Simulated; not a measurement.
# Formation energy of Si_N in BN

Si on an N site (Si_N) in BN (F4̄3m), in a supercell of 128 atoms, by r²SCAN. Formation energies are given with chemical potentials of the pure elements. For N that is the N-rich limit. Other conditions shift all charge states alike, by an amount that depends on the compounds of Si too. The solid line is the lowest formation energy, dotted lines continue each charge state, and the slope is the charge.

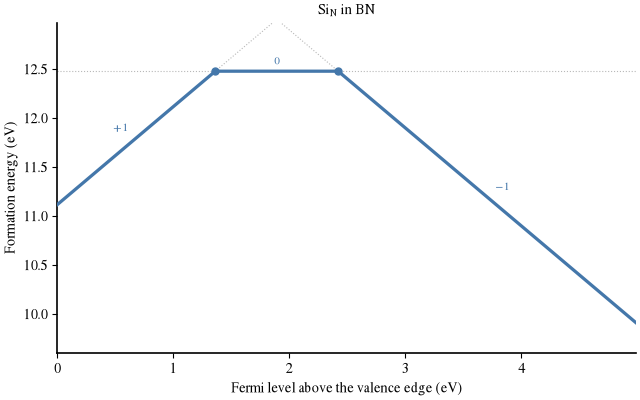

## Questions

1. Which charge state is the lowest with the Fermi level 2.0 eV above the valence edge, and what does the defect cost there?
2. Where is the level ε(+1/0)?

## Answers

1. 0, at 12.48 eV.
2. 1.36 eV above the valence edge, which is 3.63 eV below the conduction edge.

Charge states from +1 to −1 were run. The corrections for finite cell size reach 0.39 eV. The gap is 4.99 eV in r²SCAN, as a rule still less than the measured one. The chemical potential of Si is that of the pure element; where a compound with the host's elements holds it more firmly, the true limit is lower, which raises all these energies alike and leaves the levels alone.

Values given without a source come from calculations.

Measured cost of this study's runs, whether or not they are used above, all on 4 threads of Arm Neoverse V1, shared host:

| run | level | formula | atoms | charge | k-mesh | cutoff | runs | wall time |
| --- | --- | --- | --- | --- | --- | --- | --- | --- |
| relaxation of atoms | r2SCAN | SiB64N63 | 128 | -1 | 1×1×1 | 500 eV | 1 | 3.2 min |
| relaxation of atoms | r2SCAN, spin-polarised | SiB64N63 | 128 | 0 | 1×1×1 | 500 eV | 1 | 16 min |
| relaxation of atoms | r2SCAN | SiB64N63 | 128 | +1 | 1×1×1 | 500 eV | 1 | 10 min |
| relaxation of atoms | r2SCAN, spin-polarised | SiB64N63 | 128 | +1 | 1×1×1 | 500 eV | 1 | 12 min |
| relaxation of atoms | r2SCAN | BN | 2 in the unit cell | 0 | 1×1×1 | 500 eV | 1 | 96 s |
| SCF and bands | r2SCAN | BN | 2 | 0 | 13×13×13 | 500 eV | 2 | 2.3 to 2.6 s each |
| SCF, from a saved state | r2SCAN | SiB64N63 | 128 | -1 | 2×2×2 | 500 eV | 1 | 4.4 min |
| SCF, from a saved state | r2SCAN, spin-polarised | SiB64N63 | 128 | 0 | 2×2×2 | 500 eV | 3 | 8.3 to 13 min each |
| SCF and fields at the nuclei, from a saved state | r2SCAN, spin-polarised | SiB64N63 | 128 | 0 | 2×2×2 | 500 eV | 1 | 11 min |
| SCF, from a saved state | r2SCAN | SiB64N63 | 128 | +1 | 2×2×2 | 500 eV | 1 | 3.7 min |
| SCF and fields at the nuclei, from a saved state | r2SCAN, spin-polarised | SiB64N63 | 128 | +1 | 2×2×2 | 500 eV | 1 | 8.3 min |
| SCF | r2SCAN | BN | 128 | 0 | 2×2×2 | 500 eV | 1 | 83 s |
| place-levels (post-processing) | r2SCAN | SiB64N63 | 128 | 0 | – | – | 1 | 0.96 s |

Each time is that of one step. Some steps read the files of earlier runs, which need not all be listed here.
